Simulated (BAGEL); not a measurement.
# CHCuOS (Cu(CO)(SH)): HF/6-31G(d) (density fitting with qzvpp-jkfit, spherical functions)

Aim: the vertical electron affinity of CHCuOS (Cu(CO)(SH)) at HF/6-31G* (density fitting with qzvpp-jkfit, spherical functions), from 2 runs. 

The calculation is run with BAGEL 1.2.2.

7 further runs of the same task are left out: 6 that didn't finish, 1 set aside as unsound or not needed.

**1. The structure to begin with**

The species is CHCuOS (5 atoms), meant as a singlet with charge 0. SMILES: `[O+]#[C-]->[Cu][SH]`. The shape comes from GFN2-xTB, which is rough for such elements, and wasn't checked as a minimum. This is one conformer, not always the lowest.

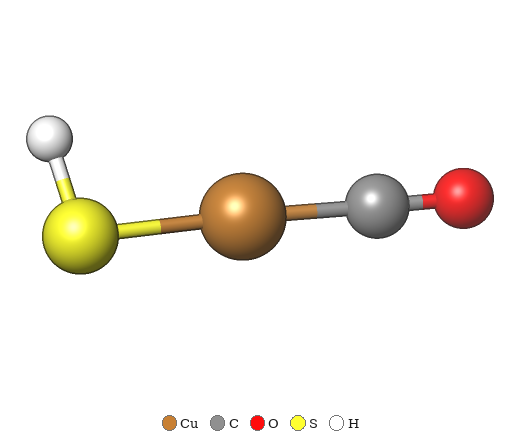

Viewed from a chosen angle; copper orange, carbon grey, oxygen red, sulfur yellow, hydrogen white.

**2. A single-point energy at HF/6-31G(d) (density fitting with qzvpp-jkfit, spherical functions)**

The input, hf.json:

```json
{ "bagel" : [

{
  "title" : "molecule",
  "basis" : "6-31gs.json",
  "df_basis" : "qzvpp-jkfit",
  "angstrom" : true,
  "geometry" : [
    { "atom" : "Cu", "xyz" : [       0.210890,       0.085130,      -0.032780 ] },
    { "atom" : "C", "xyz" : [       0.239370,       0.107320,       1.738070 ] },
    { "atom" : "O", "xyz" : [       0.243080,       0.118270,       2.876830 ] },
    { "atom" : "S", "xyz" : [       0.257320,       0.092500,      -2.183040 ] },
    { "atom" : "H", "xyz" : [      -0.950660,      -0.403220,      -2.399090 ] }
  ]
},

{ "title" : "hf" },

{ "title" : "print", "file" : "orbitals.molden", "orbitals" : true }

]}
```

The basis set 6-31G* is read from a file made from the Basis Set Exchange's data (not shown).

The run is started by

```console
$ BAGEL_NUM_THREADS=1 BAGEL hf.json > hf.out
```

The program printed:

```text
* using 1 threads per process

  ===============================================================
  ===============================================================

  *** Geometry ***

  { "atom" : "Cu", "xyz" : [      0.398524,      0.160872,     -0.061945 ] },
  { "atom" : "C", "xyz" : [      0.452344,      0.202805,      3.284476 ] },
  { "atom" : "O", "xyz" : [      0.459355,      0.223498,      5.436421 ] },
  { "atom" : "S", "xyz" : [      0.486264,      0.174800,     -4.125348 ] },
  { "atom" : "H", "xyz" : [     -1.796487,     -0.761975,     -4.533623 ] },

  Number of auxiliary basis functions:      562

  Since a DF basis is specified, we compute 2- and 3-index integrals:
    o Being stored without compression. Storage requirement is 0.030 GB

  Number of basis functions:       82
  Number of electrons      :       60

    * METHOD: MOLECULE                             0.30

  *** RHF ***

  === Nuclear Repulsion ===
   270.6160910842

      * DIIS with orbital gradients will be used.

  === RHF iteration (6-31gs.json) ===
      0      -2149.00359384          0.03269166           0.09
      1      -2147.63710419          0.07437391           0.08
      2      -2149.45669736          0.00881383           0.08
      3      -2149.48523080          0.00306283           0.09
      4      -2149.48961415          0.00050090           0.08
      5      -2149.49000752          0.00019358           0.08
      6      -2149.49009347          0.00008280           0.08
      7      -2149.49011256          0.00003830           0.08
      8      -2149.49011538          0.00002929           0.09
      9      -2149.49011622          0.00000682           0.08
     10      -2149.49011628          0.00000539           0.08
     11      -2149.49011630          0.00000129           0.08
     12      -2149.49011630          0.00000033           0.08
     13      -2149.49011630          0.00000016           0.08
     14      -2149.49011630          0.00000011           0.08
     15      -2149.49011630          0.00000005           0.08
     16      -2149.49011630          0.00000002           0.08
     17      -2149.49011630          0.00000001           0.08
     18      -2149.49011630          0.00000000           0.08
    * SCF iteration converged.

    * Permanent dipole moment:
           (    0.337574,     0.126939,    -2.171965) a.u.

    * METHOD: HF                                   1.82

    * METHOD: PRINT                                0.01

  ===============================================================
```

Wall time 2.3 s (1 thread of Arm Neoverse V2, shared host); peak memory 0.14 GiB.

**3. The doublet anion, same level**

The input, input.json:

```json
{ "bagel": [

{
  "title": "molecule",
  "basis": "6-31gs.json",
  "df_basis": "qzvpp-jkfit",
  "angstrom": true,
  "geometry": [
    { "atom": "Cu", "xyz": [       0.210890,       0.085130,      -0.032780 ] },
    { "atom": "C", "xyz": [       0.239370,       0.107320,       1.738070 ] },
    { "atom": "O", "xyz": [       0.243080,       0.118270,       2.876830 ] },
    { "atom": "S", "xyz": [       0.257320,       0.092500,      -2.183040 ] },
    { "atom": "H", "xyz": [      -0.950660,      -0.403220,      -2.399090 ] }
  ]
},

{ "title": "uhf", "charge": -1, "nopen": 1 },

{ "title": "print", "file": "orbitals.molden", "orbitals": true }

]}
```

The basis set 6-31G* is read from a file made from the Basis Set Exchange's data (not shown).

The run is started by

```console
$ BAGEL_NUM_THREADS=1 BAGEL input.json > input.out
```

The program printed:

```text
* using 1 threads per process

  ===============================================================
  ===============================================================

  *** Geometry ***

  { "atom" : "Cu", "xyz" : [      0.398524,      0.160872,     -0.061945 ] },
  { "atom" : "C", "xyz" : [      0.452344,      0.202805,      3.284476 ] },
  { "atom" : "O", "xyz" : [      0.459355,      0.223498,      5.436421 ] },
  { "atom" : "S", "xyz" : [      0.486264,      0.174800,     -4.125348 ] },
  { "atom" : "H", "xyz" : [     -1.796487,     -0.761975,     -4.533623 ] },

  Number of auxiliary basis functions:      562

  Since a DF basis is specified, we compute 2- and 3-index integrals:
    o Being stored without compression. Storage requirement is 0.030 GB

  Number of basis functions:       82
  Number of electrons      :       60

    * METHOD: MOLECULE                             0.30

  *** Open-shell HF ***

  === Nuclear Repulsion ===
   270.6160910842

      * DIIS with orbital gradients will be used.

  === UHF iteration (6-31gs.json) ===
      0      -2148.98123904          0.06292234           0.17
      1      -2147.77330045          0.12963525           0.17
      2      -2147.70926048          0.12207155           0.17
      3      -2149.46669790          0.00754272           0.17
      4      -2149.47924123          0.00290564           0.17
      5      -2149.48103679          0.00115420           0.17
      6      -2149.48157003          0.00043781           0.17
      7      -2149.48174778          0.00022760           0.17
      8      -2149.48181484          0.00010908           0.17
      9      -2149.48184252          0.00007207           0.17
     10      -2149.48185374          0.00002204           0.17
     11      -2149.48185554          0.00001354           0.17
     12      -2149.48185717          0.00000553           0.17
     13      -2149.48185801          0.00000307           0.17
     14      -2149.48185846          0.00000269           0.17
     15      -2149.48185875          0.00000254           0.17
     16      -2149.48185902          0.00000224           0.17
     17      -2149.48185930          0.00000196           0.17
     18      -2149.48185971          0.00000095           0.17
     19      -2149.48185978          0.00000065           0.17
     20      -2149.48185982          0.00000019           0.17
     21      -2149.48185982          0.00000015           0.17
     22      -2149.48185982          0.00000013           0.17
     23      -2149.48185982          0.00000011           0.17
     24      -2149.48185982          0.00000010           0.17
     25      -2149.48185982          0.00000009           0.17
     26      -2149.48185982          0.00000009           0.17
     27      -2149.48185982          0.00000008           0.17
     28      -2149.48185982          0.00000008           0.17
     29      -2149.48185982          0.00000007           0.17
     30      -2149.48185982          0.00000006           0.17
     31      -2149.48185982          0.00000004           0.17
     32      -2149.48185982          0.00000003           0.17
     33      -2149.48185982          0.00000002           0.17
     34      -2149.48185982          0.00000001           0.17
     35      -2149.48185982          0.00000001           0.17
    * SCF iteration converged.

    * S^2 (UHF) is 0.7641

    * Permanent dipole moment:
           (    0.310393,     0.127196,    -0.174640) a.u.

    * METHOD: UHF                                  6.39

    * METHOD: PRINT                                0.01

  ===============================================================
```

Run time: 6.9 s. Hardware: 1 thread of Arm Neoverse V2, shared host; peak memory 0.14 GiB.

**4. What came out**

Level: HF/6-31G* (density fitting with qzvpp-jkfit, spherical functions).

| quantity | value |
| --- | --- |
| singlet CHCuOS: total energy | -2149.49012 Eh |
| singlet CHCuOS: dipole moment | 5.60 D |
| singlet CHCuOS: HOMO energy | -8.66 eV |
| singlet CHCuOS: LUMO energy | 0.89 eV |
| singlet CHCuOS: HOMO–LUMO gap | 9.56 eV |
| doublet anion: total energy | -2149.48186 Eh |
| doublet anion: ⟨S²⟩ | 0.764 |
| vertical electron affinity (to the doublet anion) | -0.225 eV |

What this shows: The anion lies 0.22 eV (5.2 kcal/mol) above the neutral: the electron isn't bound at this level, and such a value depends on the basis. Without diffuse functions anions come out too high. Hartree–Fock misses the correlation that binds many anions.
